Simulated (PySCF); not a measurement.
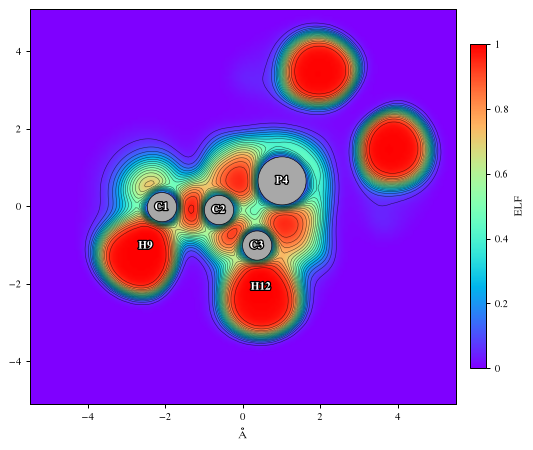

C$_{6}$H$_{11}$OP. ELF on the plane of atoms C1, C2 and C3. Grey discs cover the atomic cores.

Geometry: GFN2-xTB.

The calculation used PySCF 2.14.0, PBE0/pcSseg-1, SCF density, gas phase, non-relativistic.

```xyz
19

C     3.1262    0.1995   -0.1274
C     1.8305   -0.2439    0.4131
C     1.2802   -1.3058    1.0289
P     0.1330    0.0765    0.9304
O    -0.2584    0.9212    2.0673
C    -1.1236   -0.1121   -0.4123
C    -1.4450    1.2770   -0.9410
C    -2.3354   -0.7843    0.2151
H     3.8925   -0.5541    0.0511
H     3.4233    1.1342    0.3473
H     3.0464    0.3828   -1.1990
H     1.5910   -2.2720    1.3741
H    -0.6913   -0.7411   -1.1936
H    -2.2393    1.2326   -1.6848
H    -1.7721    1.9122   -0.1193
H    -0.5639    1.7300   -1.3937
H    -2.0755   -1.7789    0.5757
H    -3.1466   -0.8712   -0.5064
H    -2.6820   -0.1932    1.0615
```

> What do the fields say about this system?

- The plane passes through C, P and H nuclei.
- C–C (1.35 Å): the ELF peaks at about 0.90 between the atoms: a short, multiple covalent bond.
- C–P (1.80 Å): the ELF peaks at about 0.80 between the atoms: a covalent bond.
- C–H (1.07 Å): the ELF climbs to about 1 towards the hydrogen, as it does in any bond to H (an ordinary covalent bond to hydrogen).
- C–C (1.47 Å): the ELF peaks at about 0.95 between the atoms; a shared electron pair.

Time and hardware: the PBE0/pcSseg-1 NMR shielding run behind this (19 atoms in its input) took 2.1 min of wall time on one thread (processor not recorded).
